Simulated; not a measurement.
**Frequency calculation of C$_{2}$H$_{4}$GaN**

System: C$_{2}$H$_{4}$GaN, SMILES N=C=[CH][GaH2].
Method: HF/3-21G, RHF.

The geometry was optimised with HF/3-21G. Figures and captions count atoms from 1; the log counts them from 0 in places.

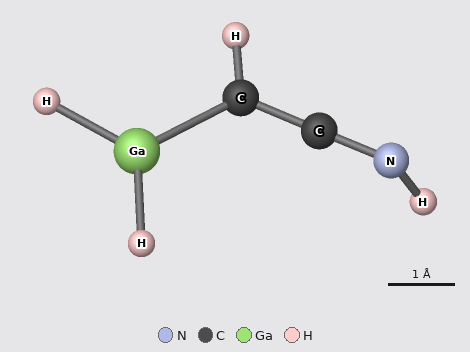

The structure (ball-and-stick view, seen at a tilt). Sticks mark near contacts.

**Input file**
```yaml
basis:
  gaussian: {orbitals: 3-21G.json}
crystal:
  periodic: [false, false, false]
  atoms:
    - {symbol: "N", position_ang: [0.349445, 2.133963, -0.782319]}
    - {symbol: C, position_ang: [0.366394, 1.137409, -0.117685]}
    - {symbol: C, position_ang: [0.424953, 0.023420, 0.557847]}
    - {symbol: Ga, position_ang: [-0.377990, -1.623202, 0.009725]}
    - {symbol: H, position_ang: [-0.329239, 2.872724, -0.750116]}
    - {symbol: H, position_ang: [0.981650, 0.050474, 1.478840]}
    - {symbol: H, position_ang: [-0.187314, -2.896981, 0.932421]}
    - {symbol: H, position_ang: [-1.227797, -1.697808, -1.328713]}
magnetization: {spin_polarized: false, initial_magnetization: 0}
hamiltonian: {xc: hf}
phonons: {temperatures: {t_min: 298.15, t_max: 298.15, t_step: 1}}
```

Command:
```bash
dft run molecule.yaml --threads 1 --pin off --max-ram 3480MiB --events-out events.jsonl --progress --plain --runs-dir runs
```

**Log**
```
Functional definition: HF
  name "HF"
  exchange = exact_x
  correlation = 0
725 factors; integrals over basis functions are off by at most 4.7e-4 eV
mean field evaluation 1: about -55661.1502 eV, gradient 2.6e1 eV
mean field evaluation 2: about -55661.2802 eV, gradient 2.6e1 eV
mean field evaluation 4: about -55663.0741 eV, gradient 2.9e0 eV
mean field evaluation 8: about -55663.1143 eV, gradient 2.0e-1 eV
mean field -55663.11473869 eV, -2045.5817368326 hartree, gradient 1.6e-5 eV, S^2 0.000000; 0 other end points of the search recorded, 0 dependent functions left out
the calculation of the forces begins
reference -55663.11473869 eV, -2045.5817368326 hartree; 27, 27 occupied and 31, 31 virtual orbitals, 725 factors
these checks for a lower state are left out or cut short: stability, starts, cluster_reference, orbital_swaps, neighbouring_geometries, increment
725 factors; integrals over basis functions are off by at most 4.7e-4 eV
mean field evaluation 16: about -55663.1147 eV, gradient 1.1e-3 eV
mean field -55663.11465959 eV, -2045.5817339255 hartree, gradient 1.8e-6 eV, S^2 0.000000; 0 other end points of the search recorded, 0 dependent functions left out
[... from here on the field's lines of each further geometry are left out, up to the last ...]
the calculation of the forces begins
reference -55663.11470955 eV, -2045.5817357618 hartree; 27, 27 occupied and 31, 31 virtual orbitals, 725 factors
these checks for a lower state are left out or cut short: stability, starts, cluster_reference, orbital_swaps, neighbouring_geometries, increment
725 factors; integrals over basis functions are off by at most 4.7e-4 eV
mean field -55663.11470794 eV, -2045.5817357027 hartree, gradient 1.8e-6 eV, S^2 0.000000; 0 other end points of the search recorded, 0 dependent functions left out
the calculation of the forces begins
reference -55663.11470794 eV, -2045.5817357027 hartree; 27, 27 occupied and 31, 31 virtual orbitals, 725 factors
Total energy: -55663.11473869 eV, -2045.5817368326 hartree
Atom 0 at     0.349445     2.133963    -0.782319 Å, force     0.001446    -0.000333    -0.000985 eV/Å
Atom 1 at     0.366394     1.137409    -0.117685 Å, force     0.000029    -0.000939     0.000618 eV/Å
Atom 2 at     0.424953     0.023420     0.557847 Å, force     0.000607     0.000429     0.001075 eV/Å
Atom 3 at    -0.377990    -1.623202     0.009725 Å, force    -0.000528    -0.000120    -0.000594 eV/Å
Atom 4 at    -0.329239     2.872724    -0.750116 Å, force    -0.001410     0.001328     0.000231 eV/Å
Atom 5 at     0.981650     0.050474     1.478840 Å, force    -0.000323     0.000141    -0.000689 eV/Å
Atom 6 at    -0.187314    -2.896981     0.932421 Å, force    -0.000071    -0.000380    -0.000001 eV/Å
Atom 7 at    -1.227797    -1.697808    -1.328713 Å, force     0.000249    -0.000126     0.000344 eV/Å
Dipole moment:    -0.223069     0.279702     0.197612 e Å
Vibrations: 146.68 198.61 485.94 497.55 528.64 600.08 666.27 765.42 827.74 893.60 968.21 1225.06 1401.86 1887.89 1909.26 2275.87 3324.78 3735.93 cm⁻¹, zero-point energy 1.384865 eV
```

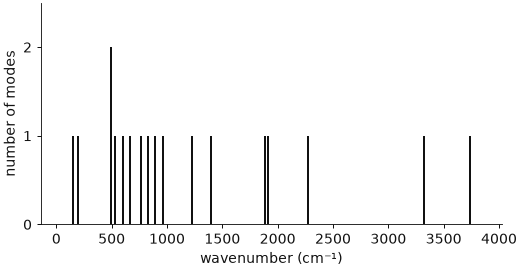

Harmonic vibrational wavenumbers from the force constants; neighbouring modes closer than 16 cm⁻¹ are counted in one stick. 18 modes from 147 to 3736 cm⁻¹, none imaginary.

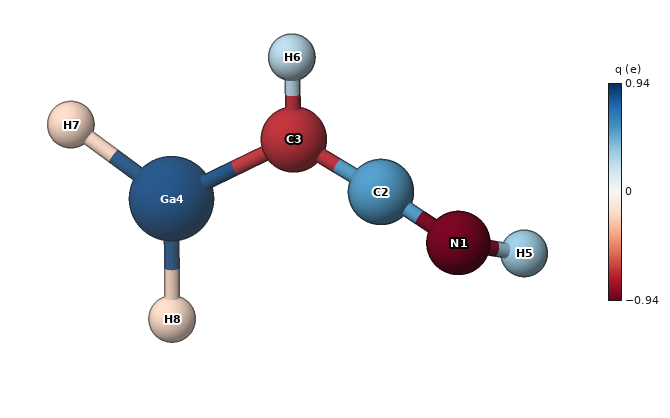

Mulliken charges, as the colour of each atom (ball-and-stick view, seen at a tilt; atoms are numbered from 1 in the order of the input). By element: N −0.89, C −0.70 to +0.54, Ga +0.86 and H −0.21 to +0.35 e.

**Results in brief**

- outcome: converged
- total energy: −2045.581737 hartree
- basis functions: 58
- largest force: 0.002 eV/Å
- zero-point energy: 0.050893 hartree
- dipole moment: 1.96 D
- wavenumbers, lowest and highest: 147 and 3736 cm⁻¹
- hardware: 1 thread of Arm Neoverse N1, 112 GiB of memory available, shared host
- wall time: 56 s
- peak memory: 0.11 GiB
